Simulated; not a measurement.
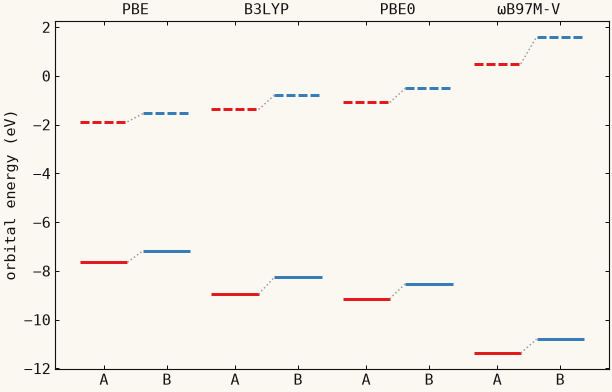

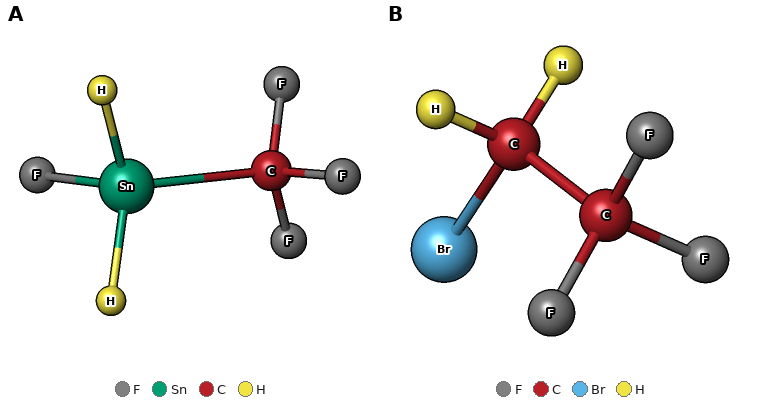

One change: A, CH₂F₄Sn (SMILES [F][SnH2][C](F)(F)F), becomes B, C₂H₂BrF₃ (SMILES FC(F)(F)CBr). SnH₂F (bound through Sn) on C is replaced by CH₂Br (bound through C). HOMO (solid) and LUMO (dashed) computed in def2-TZVPP at PBE0-D4/def2-TZVP geometries, both minima by their frequencies, gas phase. Empty levels above zero depend strongly on the basis.

> What does the change do to HOMO and LUMO?

PBE: the HOMO rises by 0.48 eV, the LUMO rises by 0.34 eV, and the separation goes from 5.76 to 5.63 eV. B3LYP: the HOMO rises by 0.69 eV, the LUMO rises by 0.58 eV, and the separation goes from 7.57 to 7.46 eV. PBE0: the HOMO rises by 0.62 eV, the LUMO rises by 0.59 eV, and the separation goes from 8.05 to 8.02 eV. ωB97M-V: the HOMO rises by 0.57 eV, the LUMO rises by 1.10 eV, and the separation goes from 11.87 to 12.40 eV.

> Do the functionals agree on the effect?

They agree on the direction for both levels; the HOMO shift lies between 0.48 and 0.69 eV and the LUMO shift between 0.34 and 1.10 eV, while the separations themselves differ by up to 6.8 eV between functionals.

Note: core potentials past krypton; spin-orbit coupling is left out, and with Sn it can shift these values.
